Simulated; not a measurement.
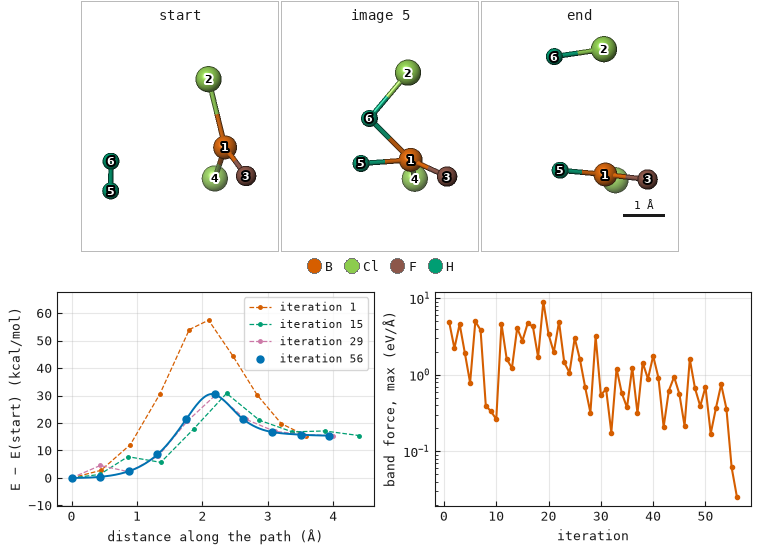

A nudged-elastic-band calculation for BH2Cl2F, made up at the start of BCl$_{2}$F and H$_{2}$. Images are numbered from 0 (start) to 9 (end). The plot follows the band through its iterations. A ball-and-stick model, seen at a tilt.

All numbers below come from RKS PBE-D4/def2-SVP. Set-up: 8 movable images; no climbing image; force threshold 0.03 eV/Å; iteration limit 60; starting path through a guess of the saddle point.

Question: How did the profile develop, and is the result final?

Answer: The run is converged, with reservations. The band converged in 56 iterations. The largest component of the band force went from 4.9 to 0.026 eV/Å. No image climbed, so unless symmetry puts the highest image on the saddle point, the true maximum along this path can be higher. The first iteration put the highest image at 57.4 kcal/mol. Forward barrier 30.4 kcal/mol, backward barrier 15.0 kcal/mol, with image 5 at the top; the reaction energy is +15.4 kcal/mol.

Limits of the set-up: the start holds two separate molecules, 3.0 Å apart at their closest, whose relative position is a soft coordinate.

The run took 13 min on 1 thread of Intel(R) Xeon(R) Platinum 8488C (Sapphire Rapids), on a shared host, peak memory 0.16 GiB.
